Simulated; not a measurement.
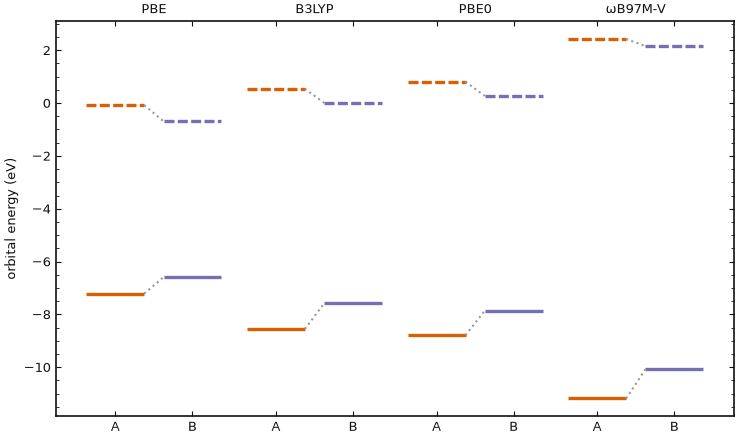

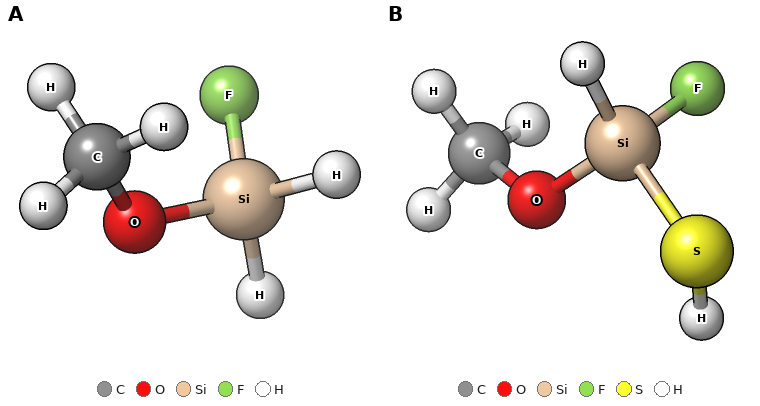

One change: A, CH₅FOSi (SMILES CO[SiH2]F), becomes B, CH₅FOSSi (SMILES CO[Si@H](F)S). H on Si is replaced by SH. HOMO (solid) and LUMO (dashed) computed in def2-TZVPP at PBE0-D4/def2-TZVP geometries, both minima by their frequencies, gas phase. Empty levels above zero depend strongly on the basis.

What does the change do to HOMO and LUMO?

Answer. PBE: the HOMO rises by 0.62 eV, the LUMO falls by 0.61 eV, and the separation goes from 7.14 to 5.90 eV. B3LYP: the HOMO rises by 0.97 eV, the LUMO falls by 0.54 eV, and the separation goes from 9.10 to 7.59 eV. PBE0: the HOMO rises by 0.92 eV, the LUMO falls by 0.53 eV, and the separation goes from 9.60 to 8.14 eV. ωB97M-V: the HOMO rises by 1.11 eV, the LUMO falls by 0.27 eV, and the separation goes from 13.61 to 12.24 eV.

Do the functionals agree on the effect?

Answer. They agree on the direction for both levels; the HOMO shift lies between 0.62 and 1.11 eV and the LUMO shift between −0.61 and −0.27 eV, while the separations themselves differ by up to 6.5 eV between functionals.

Known limits of this run: one conformer of each flexible molecule.
